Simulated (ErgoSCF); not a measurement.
**PBE0/6-31+G(d) (spherical functions) run of BNH4 (SMILES [H]B([H])N)**

What is the vertical ionisation energy of BNH4 at PBE0/6-31+G* (spherical functions)? 

The results are computed with ErgoSCF 3.8.

13 further runs of the same task are left out: 4 that didn't finish, 9 set aside as unsound or not needed.

## (1) The structure to begin with

BNH4 has 6 atoms, charge 0, and is taken as a singlet. SMILES: `[H]B([H])N`. Geometry: relaxed at GFN2-xTB.

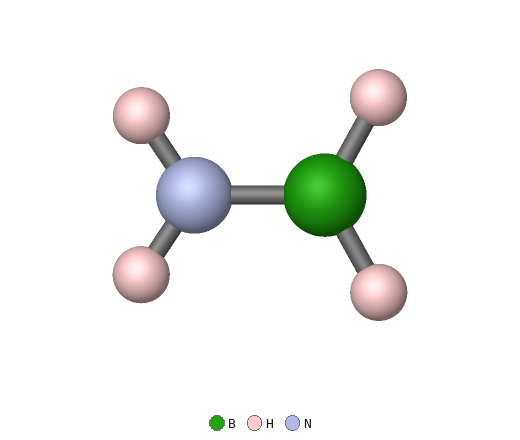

The structure, seen from a chosen angle (boron green, hydrogen pink, nitrogen light blue).

## (2) A single-point energy at PBE0/6-31+G(d) (spherical functions)

Input file mol.xyz:

```xyz
6
BH4N
B      0.341950     0.595150     0.003650
H      1.330110     0.674300     0.627440
H     -0.078600     1.496820    -0.614110
N     -0.345390    -0.598720    -0.003870
H     -1.199300    -0.750580    -0.515060
H     -0.048780    -1.416960     0.501960
```

The basis set 6-31+G* is read from a file made from the Basis Set Exchange's data (not shown).

Run with:

```
$ ergo -m mol.xyz -e 'set_nthreads("env")' -e 'scf.max_number_of_iterations = 100' -e 'scf.output_mulliken_pop = 1' -e 'basis = "6-31+G*"' -e 'tmpdir = "."' -e 'scf.convergence_threshold = 1e-06' -e 'run "PBE0"'
```

Log:

```text
[...]
INDF Weighted mixed functional:
[...]
INSC Energy   1 =        -32.22013916035
[...]
INDE PURIFICATION CONVERGED after 33 iterations
[...]
INDE PURIFICATION CONVERGED after 39 iterations
[...]
INDE PURIFICATION CONVERGED after 26 iterations
[...]
INDE PURIFICATION CONVERGED after 26 iterations
[...]
INDE E(LUMO) - E(HOMO) <=          0.36159256899 =          9.83943510554 eV
[...]
INSC Energy  20 =        -81.92762559900  ( diff     -0.000000000010544 )
[...]
RESC CONVERGED after  20 iterations.
RESC FINAL ENERGY:        -81.92762559900
[...]
INSC SCF: dipole_moment_x [atomic units] =      -0.39006728
INSC SCF: dipole_moment_y [atomic units] =      -0.67674718
INSC SCF: dipole_moment_z [atomic units] =      -0.00415459
[...]
```

Run time: 7.2 s. Hardware: 1 thread of Arm Neoverse V1, shared host.

## (3) The doublet cation

Input file geom.xyz:

```xyz
6
BH4N
B      0.341950     0.595150     0.003650
H      1.330110     0.674300     0.627440
H     -0.078600     1.496820    -0.614110
N     -0.345390    -0.598720    -0.003870
H     -1.199300    -0.750580    -0.515060
H     -0.048780    -1.416960     0.501960
```

The basis set 6-31+G* is read from a file made from the Basis Set Exchange's data (not shown).

Run with:

```
$ ergo -m geom.xyz -e 'set_nthreads(1)' -e 'spin_polarization = 1' -e 'charge = 1' -e 'scf.convergence_threshold = 1e-06' -e 'scf.max_number_of_iterations = 100' -e 'scf.output_mulliken_pop = 1' -e 'basis = "6-31+G*"' -e 'tmpdir = "."' -e 'run "PBE0"'
```

Log:

```text
[...]
INDF Weighted mixed functional:
[...]
INSC Energy   1 =        -30.67599295811
[...]
INDE PURIFICATION CONVERGED after 33 iterations
[...]
INDE PURIFICATION CONVERGED after 34 iterations
[...]
INDE PURIFICATION CONVERGED after 34 iterations
[...]
INDE E(LUMO) - E(HOMO) <=          0.09381954234 =          2.55295981624 eV
[...]
INSC Energy  33 =        -81.51265396192  ( diff     -0.000000000112351 )
[...]
RESC CONVERGED after  33 iterations.
RESC FINAL ENERGY:        -81.51265396192
RESC FINAL <S2> =          0.75315924411
[...]
INSC SCF: dipole_moment_x [atomic units] =      -0.62398374
INSC SCF: dipole_moment_y [atomic units] =      -1.08150275
INSC SCF: dipole_moment_z [atomic units] =      -0.00651463
[...]
```

Run time: 18 s. Hardware: 1 thread of Arm Neoverse V1, shared host.

## (4) Summary of results

Level: PBE0/6-31+G* (spherical functions).

| quantity | value |
| --- | --- |
| singlet BNH4: total energy | -81.92763 Eh |
| singlet BNH4: dipole moment | 1.99 D |
| doublet cation: total energy | -81.51265 Eh |
| doublet cation: ⟨S²⟩ | 0.753 |
| vertical ionisation energy (to the doublet cation) | 11.292 eV |

What this shows: The vertical ionisation energy comes to 11.29 eV (1090 kJ/mol). Mulliken charges (singlet BNH4) run from -0.94 on N4 to +0.40 on H6; in a basis this large or diffuse they mean little. Mulliken charges (doublet cation) run from -0.42 on N4 to +0.51 on H5; in a basis this large or diffuse they mean little.
